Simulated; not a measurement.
**C$_{5}$F$_{8}$: one change and its effect**

System: C$_{5}$F$_{8}$, charge −1, multiplicity 2.
Method of the first run: UKS PBE-D4/def2-TZVPPD.

The geometry comes from this level: PBE0-D4/def2-TZVPD. Text and figures count atoms from 1; the logs count them from 0 in places.

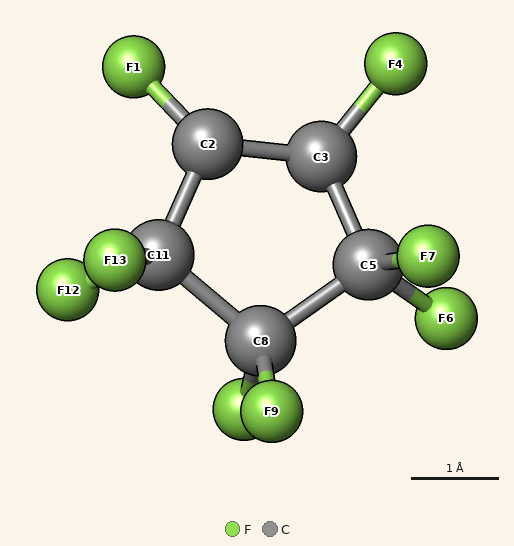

Fig. 1: The structure (ball-and-stick view, seen at a tilt; atoms are numbered from 1 in the order of the input). Bond lengths as drawn: C–C 1.40 to 1.55 Å and C–F 1.35 to 1.39 Å.

## The input, the first run
```yaml
crystal:
  periodic: [false, false, false]
  atoms:
    - { symbol: F, position_ang: [1.7742428, 1.97109738, -0.56387205] }
    - { symbol: C, position_ang: [0.99602097, 0.99365177, 0.01108761] }
    - { symbol: C, position_ang: [1.3678494, -0.35844313, -0.05561071] }
    - { symbol: F, position_ang: [2.56631927, -0.77745227, 0.48966526] }
    - { symbol: C, position_ang: [0.21333277, -1.19189358, 0.25106869] }
    - { symbol: F, position_ang: [0.16075796, -2.4031973, -0.40151736] }
    - { symbol: F, position_ang: [0.095498, -1.55318147, 1.57872586] }
    - { symbol: C, position_ang: [-0.99001303, -0.30400645, -0.14584346] }
    - { symbol: F, position_ang: [-2.04886057, -0.48857453, 0.67111364] }
    - { symbol: F, position_ang: [-1.40881465, -0.6185603, -1.3914653] }
    - { symbol: C, position_ang: [-0.44744402, 1.15129459, -0.12302633] }
    - { symbol: F, position_ang: [-0.84191691, 1.82674369, -1.24610445] }
    - { symbol: F, position_ang: [-1.06152198, 1.85831159, 0.90161861] }
magnetization:
  spin_polarized: true
  initial_magnetization: 1
total_charge: -1
basis:
  gaussian: { orbitals: def2-TZVPPD.json }
hamiltonian:
  xc: pbe
  dispersion: d4
```

Command:
```bash
dft run input.yaml --threads 8 --pin off --max-ram 22528MiB --backend cpu --events-out ev --progress --plain --runs-dir out
```

Hardware: 8 threads of Arm Neoverse V2, 24 GiB of memory available, shared host.

## Output (the first run)
```
Engine: dft, aarch64-unknown-linux-gnu
Functional definition: PBE
  parameter kappa = 0.804
  parameter beta = 0.06672455060314922
  exchange = pbe_x(kappa = kappa, mu = beta*pi^2/3)
  correlation = pbe_c(beta = beta)
2446 factors; their error is unknown
mean field evaluation 1: about -26899.8594 eV, gradient 3.5e1 eV
mean field evaluation 2: about -26883.6127 eV, gradient 5.9e1 eV
mean field evaluation 4: about -26904.5668 eV, gradient 6.2e0 eV
mean field evaluation 8: about -26904.6802 eV, gradient 1.8e-1 eV
mean field evaluation 16: about -26904.6351 eV, gradient 2.2e-3 eV
mean field -26904.63512321 eV, -988.7271041614 hartree, gradient 8.7e-5 eV, S^2 0.755691; 0 other end points of the search recorded, 0 dependent functions left out
reference -26904.63519741 eV, -988.7271068879 hartree; 52, 51 occupied and 453, 454 virtual orbitals, 2446 factors
Total energy: -26905.04788522 eV, -988.7422728852 hartree
```

For the second run the input was changed thus:
```diff
-  xc: pbe
+  xc: { name: B3LYP }
```

What does this change do to the results?

The total energies belong to different methods, so their difference says nothing on which is more stable or more accurate. The functional changes from PBE to B3LYP. On the same kind of shared host the second run took about 2.2 times as long.

## Output (the second run)
```
Engine: dft, aarch64-unknown-linux-gnu
Functional definition: B3LYP
  parameter a0 = 0.2
  parameter ax = 0.72
  parameter ac = 0.81
  exchange = (1 - a0 - ax)*slater_x + ax*b88_x + a0*exact_x
  correlation = (1 - ac)*vwn_rpa_c + ac*lyp_c
2446 factors; their error is unknown
mean field evaluation 1: about -26926.8912 eV, gradient 3.3e1 eV
mean field evaluation 2: about -26924.6025 eV, gradient 4.0e1 eV
mean field evaluation 4: about -26930.4812 eV, gradient 1.7e0 eV
mean field evaluation 8: about -26930.4948 eV, gradient 7.3e-2 eV
mean field evaluation 16: about -26930.5186 eV, gradient 1.2e-3 eV
mean field -26930.51859662 eV, -989.6783042648 hartree, gradient 7.7e-5 eV, S^2 0.759474; 0 other end points of the search recorded, 0 dependent functions left out
reference -26930.51894893 eV, -989.6783172119 hartree; 52, 51 occupied and 453, 454 virtual orbitals, 2446 factors
Total energy: -26931.17233625 eV, -989.7023287529 hartree
```

## The two runs side by side

```tsv
quantity	the first run	the second run
outcome	converged	converged
total energy (hartree)	−988.742273	−989.702329
⟨S²⟩	0.756	0.759
basis functions	505	505
wall time (shared host)	11 s	24 s
```
